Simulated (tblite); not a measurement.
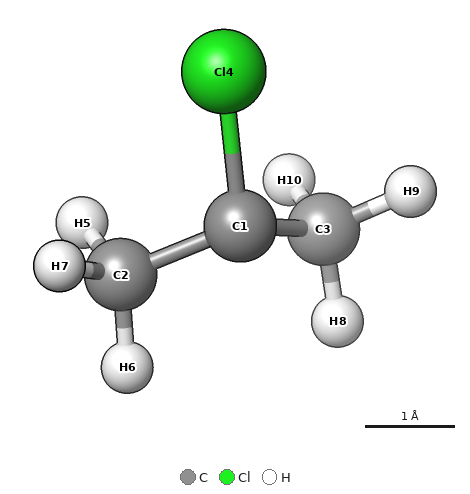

Figure 1. The input geometry (ball-and-stick view, seen at a tilt; atoms are numbered from 1 in the order of the input).

## Run report: C₃H₆Cl (charge +1), geometry relaxation (part 1 of 2)

C₃H₆Cl, charge +1, computed with GFN2-xTB geometry optimisation, gas phase (tblite 0.8.0).

The input:
```
{"job": {"kind": "relax", "xc": "GFN2-xTB", "basis": "xTB"}, "charge": 1, "multiplicity": 1}
C      0.095000     0.119300     0.288000
C      1.359900    -0.346100    -0.369700
C     -0.873000    -1.027400     0.537300
Cl     0.511800     0.829000     1.910900
H      1.845800    -1.134200     0.279600
H      1.146000    -0.782600    -1.349300
H      2.080200     0.482000    -0.480900
H     -1.169400    -1.460700    -0.424300
H     -1.790600    -0.671400     1.038700
H     -0.438900    -1.802400     1.162200
```

The first line tells a small driver script what to run in tblite; the rest is the geometry in Å.

Hardware: 1 CPU thread, shared host.

Launched with:
```bash
OMP_NUM_THREADS=1 python <driver script> task.json out
```

What the program printed:
```
step      E/eV     max force
  0    -367.06018    6.707
  1    -367.78531    4.569
  2    -368.37398    1.403
  3    -368.43890    0.828
  4    -368.50029    0.866
  5    -368.53707    0.873
  6    -368.61720    1.008
  7    -368.66248    0.915
  8    -368.70722    0.502
  9    -368.72473    0.410
 10    -368.73377    0.201
 11    -368.73599    0.114
 12    -368.73701    0.088
 13    -368.73808    0.080
 14    -368.73852    0.040
 15    -368.73863    0.026
 16    -368.73867    0.023
 17    -368.73871    0.023
 18    -368.73876    0.027
 19    -368.73881    0.021
 20    -368.73884    0.017
 21    -368.73888    0.021
 22    -368.73890    0.018
 23    -368.73892    0.008
 24    -368.70216    0.808
 25    -368.73357    0.368
 26    -368.74426    0.234
 27    -368.74594    0.121
 28    -368.74651    0.045
 29    -368.74662    0.045
 30    -368.74685    0.031
 31    -368.74692    0.026
 32    -368.74699    0.023
 33    -368.74705    0.038
 34    -368.74715    0.044
 35    -368.74726    0.029
 36    -368.74736    0.029
 37    -368.74748    0.036
 38    -368.74767    0.072
 39    -368.74797    0.093
 40    -368.74833    0.077
 41    -368.74863    0.050
 42    -368.74890    0.051
 43    -368.74927    0.096
 44    -368.74999    0.161
 45    -368.75109    0.200
 46    -368.75226    0.154
 47    -368.75343    0.097
 48    -368.75456    0.089
 49    -368.75505    0.193
 50    -368.75688    0.233
 51    -368.75832    0.138
 52    -368.75994    0.080
 53    -368.76025    0.059
 54    -368.76050    0.042
 55    -368.76092    0.044
 56    -368.76101    0.046
 57    -368.76124    0.037
 58    -368.76142    0.024
 59    -368.76149    0.024
 60    -368.76154    0.023
 61    -368.76163    0.020
 62    -368.76170    0.015
 63    -368.76173    0.012
 64    -368.76175    0.010
 65    -368.76176    0.008
```

Trajectory as extended XYZ (Å, eV, eV/Å), 47 of the 66 frames kept, from step=0 to step=65:
```
10
Properties=species:S:1:pos:R:3:forces:R:3 step=0 energy=-367.06018
C     0.0950    0.1193    0.2880    2.6130  -4.0320   4.6790
C     1.3599   -0.3461   -0.3697   -0.6100   1.2000  -0.4680
C    -0.8730   -1.0274    0.5373   -1.0360   2.1800  -1.4620
Cl    0.5118    0.8290    1.9109   -0.9750   0.3820  -2.3320
H     1.8458   -1.1342    0.2796   -0.5070   0.8150  -0.6270
H     1.1460   -0.7826   -1.3493    0.1200   0.0090   0.1140
H     2.0802    0.4820   -0.4809   -0.1410  -0.4010   0.0010
H    -1.1694   -1.4607   -0.4243    0.0510  -0.0920   0.1670
H    -1.7906   -0.6714    1.0387    0.3360  -0.1980  -0.0890
H    -0.4389   -1.8024    1.1622    0.1490   0.1370   0.0160
10
Properties=species:S:1:pos:R:3:forces:R:3 step=1 energy=-367.78531
C     0.1323    0.0617    0.3548    1.8800  -2.6050   3.2490
C     1.3512   -0.3290   -0.3764   -0.2050   0.2270  -0.1390
C    -0.8878   -0.9963    0.5164   -0.1420   0.3900  -0.2550
Cl    0.4979    0.8345    1.8776   -0.7230   0.4650  -1.5640
H     1.8385   -1.1225    0.2707   -0.3330   0.7520  -0.6930
H     1.1477   -0.7825   -1.3477   -0.0240   0.0770   0.0560
H     2.0782    0.4763   -0.4809   -0.0210  -0.0290  -0.0220
H    -1.1687   -1.4620   -0.4219   -0.0070  -0.0240  -0.1810
H    -1.7858   -0.6742    1.0374   -0.0570   0.1070   0.0450
H    -0.4367   -1.8005    1.1624   -0.3680   0.6390  -0.4940
10
Properties=species:S:1:pos:R:3:forces:R:3 step=3 energy=-368.43890
C     0.2245   -0.0745    0.4997    0.0780  -0.3470  -0.0030
C     1.3444   -0.3184   -0.3815    0.3100  -0.2540  -0.0110
C    -0.9002   -0.9823    0.5050    0.0150  -0.5630   0.2970
Cl    0.4636    0.8719    1.8147   -0.1250   0.7750   0.2640
H     1.8282   -1.0889    0.2346    0.5290  -0.1820  -0.2780
H     1.1432   -0.7777   -1.3455   -0.2740   0.1170  -0.0120
H     2.0759    0.4764   -0.4819   -0.0850   0.2170   0.0100
H    -1.1670   -1.4601   -0.4313    0.0840   0.1950  -0.2230
H    -1.7881   -0.6669    1.0391   -0.0990   0.2810   0.0110
H    -0.4576   -1.7740    1.1395   -0.4320  -0.2390  -0.0560
10
Properties=species:S:1:pos:R:3:forces:R:3 step=4 energy=-368.50029
C     0.2410   -0.1092    0.5169   -0.0810   0.3210   0.2000
C     1.3546   -0.3255   -0.3820    0.0300  -0.0540   0.1160
C    -0.9031   -1.0006    0.5135   -0.0090   0.1570  -0.0300
Cl    0.4547    0.9077    1.8183   -0.1640   0.1610  -0.2740
H     1.8460   -1.0907    0.2193    0.6770  -0.3740  -0.1570
H     1.1323   -0.7728   -1.3457   -0.2200   0.0750  -0.0380
H     2.0724    0.4842   -0.4818   -0.1240   0.1510   0.0220
H    -1.1634   -1.4523   -0.4402    0.0750   0.1580  -0.0990
H    -1.7917   -0.6559    1.0396    0.0580   0.1720  -0.0660
H    -0.4759   -1.7794    1.1345   -0.2420  -0.7660   0.3240
10
Properties=species:S:1:pos:R:3:forces:R:3 step=6 energy=-368.61720
C     0.2643   -0.1460    0.5541   -0.1590   0.5900   0.2940
C     1.3749   -0.3456   -0.3668   -0.1180   0.0580   0.1580
C    -0.9043   -1.0255    0.5318    0.2760   0.4320  -0.0250
Cl    0.4257    0.9863    1.8048   -0.1580  -0.6000  -0.7950
H     1.9346   -1.1224    0.1738    0.3400  -0.0740  -0.2860
H     1.0942   -0.7562   -1.3460    0.0070   0.1190   0.3480
H     2.0538    0.5093   -0.4793   -0.2640  -0.1940   0.0820
H    -1.1492   -1.4230   -0.4620    0.1190   0.1460   0.3100
H    -1.7924   -0.6219    1.0340    0.2780  -0.0730  -0.1560
H    -0.5346   -1.8496    1.1479   -0.3220  -0.4040   0.0730
10
Properties=species:S:1:pos:R:3:forces:R:3 step=7 energy=-368.66248
C     0.2710   -0.1502    0.5713   -0.0930   0.3560   0.1290
C     1.3817   -0.3542   -0.3560   -0.0910   0.0500   0.1470
C    -0.8996   -1.0306    0.5406    0.2930   0.2710   0.0610
Cl    0.4110    1.0101    1.7870   -0.1200  -0.5890  -0.6900
H     1.9788   -1.1372    0.1487    0.0920   0.1210  -0.3340
H     1.0778   -0.7469   -1.3398    0.0730   0.1020   0.4510
H     2.0410    0.5168   -0.4768   -0.2410  -0.2600   0.1020
H    -1.1407   -1.4075   -0.4655    0.1470   0.1260   0.4070
H    -1.7877   -0.6085    1.0288    0.2850  -0.1270  -0.1300
H    -0.5663   -1.8864    1.1543   -0.3440  -0.0490  -0.1420
10
Properties=species:S:1:pos:R:3:forces:R:3 step=8 energy=-368.70722
C     0.2763   -0.1485    0.5887    0.0230  -0.1390  -0.2060
C     1.3864   -0.3616   -0.3420   -0.0190   0.0000   0.1100
C    -0.8898   -1.0311    0.5507    0.1840  -0.0310   0.1430
Cl    0.3945    1.0222    1.7570   -0.0550  -0.2070  -0.2560
H     2.0228   -1.1484    0.1174   -0.1430   0.2560  -0.2940
H     1.0633   -0.7360   -1.3247    0.0710   0.0300   0.3920
H     2.0242    0.5190   -0.4723   -0.1140  -0.1720   0.1030
H    -1.1293   -1.3899   -0.4606    0.1580   0.0720   0.3400
H    -1.7774   -0.5982    1.0213    0.1750  -0.0960  -0.0300
H    -0.6041   -1.9220    1.1570   -0.2780   0.2880  -0.3030
10
Properties=species:S:1:pos:R:3:forces:R:3 step=10 energy=-368.73377
C     0.2835   -0.1596    0.5948    0.0270  -0.1210  -0.1580
C     1.3880   -0.3650   -0.3304    0.0300   0.0010  -0.0010
C    -0.8793   -1.0310    0.5603   -0.0400  -0.0810   0.0360
Cl    0.3813    1.0257    1.7290    0.0000   0.1020   0.0790
H     2.0438   -1.1454    0.0869   -0.0500   0.0590  -0.0860
H     1.0565   -0.7298   -1.3019   -0.0240  -0.0940   0.0360
H     2.0110    0.5156   -0.4650    0.0490   0.0660   0.0840
H    -1.1159   -1.3774   -0.4459    0.0800  -0.0410   0.0190
H    -1.7650   -0.5947    1.0170    0.0180   0.0260   0.0900
H    -0.6371   -1.9331    1.1476   -0.0900   0.0840  -0.0990
10
Properties=species:S:1:pos:R:3:forces:R:3 step=11 energy=-368.73599
C     0.2861   -0.1653    0.5951   -0.0070   0.0090  -0.0290
C     1.3895   -0.3658   -0.3287    0.0230   0.0270  -0.0390
C    -0.8786   -1.0328    0.5627   -0.0460  -0.0010  -0.0140
Cl    0.3783    1.0305    1.7253    0.0020   0.0280   0.0230
H     2.0485   -1.1447    0.0794   -0.0090   0.0050  -0.0400
H     1.0540   -0.7302   -1.2978   -0.0200  -0.0970  -0.0160
H     2.0093    0.5170   -0.4622    0.0490   0.0680   0.0770
H    -1.1119   -1.3756   -0.4440    0.0470  -0.0610  -0.0300
H    -1.7629   -0.5927    1.0180    0.0090   0.0330   0.0900
H    -0.6454   -1.9351    1.1447   -0.0470  -0.0120  -0.0230
10
Properties=species:S:1:pos:R:3:forces:R:3 step=13 energy=-368.73808
C     0.2874   -0.1682    0.5943   -0.0160   0.0610   0.0500
C     1.3916   -0.3647   -0.3294   -0.0230   0.0360  -0.0280
C    -0.8799   -1.0336    0.5638    0.0020   0.0530  -0.0330
Cl    0.3757    1.0351    1.7225    0.0010  -0.0410  -0.0350
H     2.0527   -1.1442    0.0705    0.0130  -0.0170   0.0020
H     1.0508   -0.7358   -1.2950    0.0150  -0.0350  -0.0250
H     2.0104    0.5218   -0.4553    0.0110   0.0140   0.0340
H    -1.1061   -1.3774   -0.4442   -0.0060  -0.0390  -0.0290
H    -1.7603   -0.5890    1.0238    0.0120   0.0170   0.0390
H    -0.6555   -1.9386    1.1413   -0.0090  -0.0490   0.0250
10
Properties=species:S:1:pos:R:3:forces:R:3 step=14 energy=-368.73852
C     0.2869   -0.1671    0.5936   -0.0070   0.0270   0.0290
C     1.3914   -0.3633   -0.3305   -0.0220   0.0160  -0.0090
C    -0.8805   -1.0328    0.5632    0.0110   0.0260  -0.0170
Cl    0.3758    1.0345    1.7223    0.0010  -0.0230  -0.0220
H     2.0523   -1.1439    0.0693    0.0070  -0.0060   0.0060
H     1.0509   -0.7387   -1.2952    0.0240  -0.0030  -0.0170
H     2.0116    0.5233   -0.4527   -0.0060  -0.0050   0.0120
H    -1.1049   -1.3795   -0.4448   -0.0180  -0.0170  -0.0110
H    -1.7595   -0.5881    1.0267    0.0150   0.0090   0.0120
H    -0.6572   -1.9391    1.1407   -0.0050  -0.0260   0.0180
10
Properties=species:S:1:pos:R:3:forces:R:3 step=16 energy=-368.73867
C     0.2862   -0.1657    0.5932    0.0000  -0.0090  -0.0070
C     1.3905   -0.3624   -0.3313   -0.0010  -0.0040   0.0020
C    -0.8805   -1.0320    0.5622    0.0010  -0.0110   0.0020
Cl    0.3766    1.0331    1.7226    0.0010   0.0060   0.0010
H     2.0508   -1.1435    0.0702   -0.0030   0.0060   0.0010
H     1.0524   -0.7397   -1.2963    0.0190   0.0090  -0.0090
H     2.0121    0.5234   -0.4519   -0.0080  -0.0020   0.0040
H    -1.1057   -1.3811   -0.4452   -0.0140  -0.0020   0.0040
H    -1.7590   -0.5880    1.0279    0.0140   0.0070   0.0010
H    -0.6565   -1.9387    1.1410   -0.0080   0.0010   0.0020
10
Properties=species:S:1:pos:R:3:forces:R:3 step=17 energy=-368.73871
C     0.2860   -0.1655    0.5931    0.0010  -0.0160  -0.0160
C     1.3901   -0.3623   -0.3315    0.0090  -0.0080   0.0010
C    -0.8804   -1.0320    0.5620   -0.0050  -0.0180   0.0080
Cl    0.3768    1.0328    1.7226    0.0000   0.0090   0.0050
H     2.0504   -1.1432    0.0707   -0.0040   0.0060   0.0000
H     1.0537   -0.7395   -1.2970    0.0130   0.0080  -0.0060
H     2.0119    0.5232   -0.4516   -0.0040   0.0040   0.0030
H    -1.1066   -1.3816   -0.4452   -0.0090   0.0010   0.0080
H    -1.7583   -0.5877    1.0282    0.0080   0.0060   0.0010
H    -0.6565   -1.9387    1.1413   -0.0080   0.0060  -0.0030
10
Properties=species:S:1:pos:R:3:forces:R:3 step=18 energy=-368.73876
C     0.2858   -0.1657    0.5928    0.0030  -0.0180  -0.0200
C     1.3898   -0.3623   -0.3316    0.0160  -0.0070  -0.0010
C    -0.8803   -1.0323    0.5619   -0.0090  -0.0170   0.0110
Cl    0.3768    1.0328    1.7224   -0.0020   0.0060   0.0030
H     2.0502   -1.1428    0.0708   -0.0030   0.0030   0.0020
H     1.0553   -0.7391   -1.2979    0.0050   0.0060  -0.0040
H     2.0114    0.5232   -0.4509    0.0010   0.0110   0.0010
H    -1.1077   -1.3822   -0.4451   -0.0050   0.0040   0.0100
H    -1.7572   -0.5871    1.0286   -0.0010   0.0060   0.0020
H    -0.6572   -1.9390    1.1416   -0.0060   0.0070  -0.0050
10
Properties=species:S:1:pos:R:3:forces:R:3 step=20 energy=-368.73884
C     0.2859   -0.1672    0.5922    0.0020  -0.0060  -0.0070
C     1.3902   -0.3625   -0.3319    0.0120   0.0030  -0.0050
C    -0.8804   -1.0335    0.5623   -0.0070   0.0030   0.0060
Cl    0.3764    1.0333    1.7212   -0.0030  -0.0120  -0.0110
H     2.0510   -1.1424    0.0703    0.0040  -0.0060   0.0050
H     1.0578   -0.7383   -1.2993   -0.0010   0.0030  -0.0010
H     2.0104    0.5241   -0.4495    0.0070   0.0130   0.0000
H    -1.1094   -1.3827   -0.4444   -0.0030   0.0020   0.0070
H    -1.7552   -0.5853    1.0297   -0.0130   0.0020   0.0040
H    -0.6597   -1.9402    1.1419    0.0010  -0.0020   0.0020
10
Properties=species:S:1:pos:R:3:forces:R:3 step=21 energy=-368.73888
C     0.2861   -0.1680    0.5917    0.0010   0.0020   0.0020
C     1.3908   -0.3625   -0.3320    0.0050   0.0070  -0.0040
C    -0.8807   -1.0339    0.5627   -0.0030   0.0110   0.0010
Cl    0.3761    1.0333    1.7204   -0.0030  -0.0160  -0.0140
H     2.0514   -1.1424    0.0701    0.0070  -0.0070   0.0050
H     1.0588   -0.7378   -1.2998    0.0000   0.0020  -0.0010
H     2.0102    0.5248   -0.4489    0.0070   0.0080   0.0000
H    -1.1102   -1.3828   -0.4439   -0.0050   0.0000   0.0040
H    -1.7548   -0.5845    1.0302   -0.0130   0.0000   0.0040
H    -0.6607   -1.9407    1.1420    0.0030  -0.0060   0.0050
10
Properties=species:S:1:pos:R:3:forces:R:3 step=23 energy=-368.73892
C     0.2862   -0.1689    0.5906   -0.0010   0.0050   0.0040
C     1.3918   -0.3623   -0.3326   -0.0030   0.0030   0.0000
C    -0.8813   -1.0341    0.5632    0.0000   0.0070  -0.0030
Cl    0.3759    1.0321    1.7191    0.0000  -0.0040  -0.0050
H     2.0517   -1.1425    0.0707    0.0060  -0.0010  -0.0020
H     1.0604   -0.7370   -1.3008    0.0020   0.0010   0.0010
H     2.0104    0.5261   -0.4483    0.0040  -0.0040   0.0010
H    -1.1118   -1.3831   -0.4430   -0.0060  -0.0020  -0.0010
H    -1.7551   -0.5837    1.0310   -0.0050  -0.0040   0.0020
H    -0.6613   -1.9411    1.1424    0.0020  -0.0020   0.0040
10
Properties=species:S:1:pos:R:3:forces:R:3 step=24 energy=-368.70216
C     0.2837   -0.1698    0.5917   -0.0060  -0.0710  -0.0550
C     1.3946   -0.3733   -0.3246    0.4450  -0.2350  -0.0890
C    -0.8898   -1.0250    0.5580   -0.2070  -0.4960   0.0340
Cl    0.3772    1.0327    1.7183    0.0000   0.0190   0.0070
H     2.1755   -0.9861    0.2053   -0.4770   0.4170  -0.3990
H     1.1011   -0.9368   -1.2301    0.2090   0.3070   0.4720
H     1.9046    0.5748   -0.5787   -0.2000  -0.4770   0.0600
H    -1.2315   -1.1992   -0.4860    0.1350   0.0820   0.6060
H    -1.7118   -0.6544    1.1952    0.3680  -0.2540  -0.3520
H    -0.5925   -2.0474    0.9268   -0.2680   0.7070  -0.2840
10
Properties=species:S:1:pos:R:3:forces:R:3 step=25 energy=-368.73357
C     0.2836   -0.1708    0.5909    0.0070  -0.1180  -0.0600
C     1.4010   -0.3767   -0.3258   -0.0170  -0.0310   0.0870
C    -0.8927   -1.0321    0.5585    0.0890  -0.0170   0.0170
Cl    0.3772    1.0330    1.7184   -0.0120  -0.0400  -0.0530
H     2.1686   -0.9801    0.1996   -0.1860   0.1850  -0.2060
H     1.1040   -0.9324   -1.2234    0.1440   0.1500   0.2310
H     1.9018    0.5679   -0.5779   -0.0850  -0.2770   0.0060
H    -1.2296   -1.1980   -0.4773    0.0380   0.0250   0.3200
H    -1.7065   -0.6580    1.1902    0.1770  -0.1790  -0.2020
H    -0.5963   -2.0373    0.9228   -0.1560   0.3020  -0.1400
10
Properties=species:S:1:pos:R:3:forces:R:3 step=27 energy=-368.74594
C     0.2841   -0.1742    0.5898    0.0160   0.0310   0.0500
C     1.3990   -0.3773   -0.3226   -0.0960   0.0280   0.0470
C    -0.8889   -1.0314    0.5588    0.0780   0.0920  -0.0050
Cl    0.3767    1.0312    1.7160   -0.0090  -0.0150  -0.0260
H     2.1628   -0.9739    0.1923    0.0400  -0.0060  -0.0180
H     1.1095   -0.9272   -1.2153    0.0300  -0.0150  -0.0090
H     1.8989    0.5579   -0.5779    0.0100  -0.0280  -0.0220
H    -1.2286   -1.1972   -0.4659   -0.0270  -0.0090   0.0080
H    -1.7004   -0.6648    1.1829   -0.0140  -0.0400  -0.0120
H    -0.6020   -2.0274    0.9179   -0.0280  -0.0380  -0.0140
10
Properties=species:S:1:pos:R:3:forces:R:3 step=28 energy=-368.74651
C     0.2845   -0.1736    0.5910    0.0060   0.0310   0.0320
C     1.3967   -0.3768   -0.3213    0.0060  -0.0040   0.0030
C    -0.8868   -1.0292    0.5588    0.0010  -0.0010   0.0050
Cl    0.3764    1.0307    1.7152   -0.0030   0.0320   0.0200
H     2.1632   -0.9735    0.1912    0.0210   0.0030  -0.0150
H     1.1107   -0.9271   -1.2148    0.0080  -0.0180  -0.0060
H     1.8989    0.5563   -0.5784    0.0080  -0.0070  -0.0180
H    -1.2291   -1.1974   -0.4648   -0.0130   0.0010  -0.0050
H    -1.7002   -0.6663    1.1820   -0.0170  -0.0200   0.0020
H    -0.6032   -2.0274    0.9171   -0.0180  -0.0160  -0.0190
10
Properties=species:S:1:pos:R:3:forces:R:3 step=30 energy=-368.74685
C     0.2851   -0.1716    0.5936   -0.0040  -0.0150  -0.0130
C     1.3962   -0.3769   -0.3205    0.0240  -0.0050  -0.0060
C    -0.8860   -1.0284    0.5591   -0.0210  -0.0170   0.0050
Cl    0.3760    1.0332    1.7166   -0.0010   0.0270   0.0160
H     2.1650   -0.9730    0.1895    0.0100   0.0050  -0.0040
H     1.1118   -0.9284   -1.2147   -0.0070  -0.0060   0.0190
H     1.8995    0.5550   -0.5801    0.0020   0.0010  -0.0130
H    -1.2302   -1.1972   -0.4644    0.0080   0.0170   0.0050
H    -1.7013   -0.6687    1.1817   -0.0090  -0.0080   0.0070
H    -0.6051   -2.0286    0.9152   -0.0030   0.0000  -0.0180
10
Properties=species:S:1:pos:R:3:forces:R:3 step=31 energy=-368.74692
C     0.2853   -0.1711    0.5942   -0.0040  -0.0180  -0.0150
C     1.3964   -0.3770   -0.3204    0.0150  -0.0010  -0.0010
C    -0.8860   -1.0284    0.5593   -0.0140  -0.0090   0.0050
Cl    0.3759    1.0345    1.7173   -0.0020   0.0090  -0.0010
H     2.1659   -0.9727    0.1889    0.0090   0.0040   0.0010
H     1.1120   -0.9290   -1.2144   -0.0100  -0.0050   0.0230
H     1.8998    0.5547   -0.5809    0.0000   0.0030  -0.0100
H    -1.2304   -1.1968   -0.4642    0.0100   0.0210   0.0040
H    -1.7019   -0.6696    1.1818   -0.0060  -0.0050   0.0090
H    -0.6057   -2.0290    0.9142    0.0020   0.0000  -0.0150
10
Properties=species:S:1:pos:R:3:forces:R:3 step=32 energy=-368.74699
C     0.2853   -0.1710    0.5945   -0.0020  -0.0110  -0.0070
C     1.3968   -0.3770   -0.3202    0.0020   0.0020   0.0060
C    -0.8863   -1.0285    0.5596   -0.0030   0.0020   0.0040
Cl    0.3758    1.0357    1.7178   -0.0030  -0.0110  -0.0190
H     2.1668   -0.9725    0.1885    0.0090   0.0040   0.0050
H     1.1120   -0.9296   -1.2137   -0.0110  -0.0050   0.0200
H     1.9000    0.5544   -0.5817   -0.0030   0.0030  -0.0080
H    -1.2304   -1.1961   -0.4640    0.0080   0.0210   0.0000
H    -1.7025   -0.6704    1.1820   -0.0020  -0.0020   0.0100
H    -0.6062   -2.0295    0.9132    0.0050  -0.0030  -0.0120
10
Properties=species:S:1:pos:R:3:forces:R:3 step=34 energy=-368.74715
C     0.2853   -0.1713    0.5951    0.0060   0.0090   0.0150
C     1.3978   -0.3771   -0.3193   -0.0170   0.0000   0.0120
C    -0.8871   -1.0285    0.5605    0.0180   0.0130  -0.0020
Cl    0.3752    1.0374    1.7174   -0.0050  -0.0280  -0.0330
H     2.1696   -0.9715    0.1878    0.0040   0.0070   0.0130
H     1.1111   -0.9315   -1.2106   -0.0070  -0.0110   0.0040
H     1.9002    0.5541   -0.5843   -0.0130  -0.0010   0.0010
H    -1.2299   -1.1927   -0.4638   -0.0040   0.0180  -0.0110
H    -1.7040   -0.6725    1.1834    0.0110   0.0010   0.0070
H    -0.6070   -2.0308    0.9098    0.0070  -0.0080  -0.0060
```

Run time: the GFN2-xTB geometry optimisation behind this (10 atoms in its input) needed 0.08 s on one thread of Intel Xeon Platinum 8488C. The machine was shared, so the time is rough.
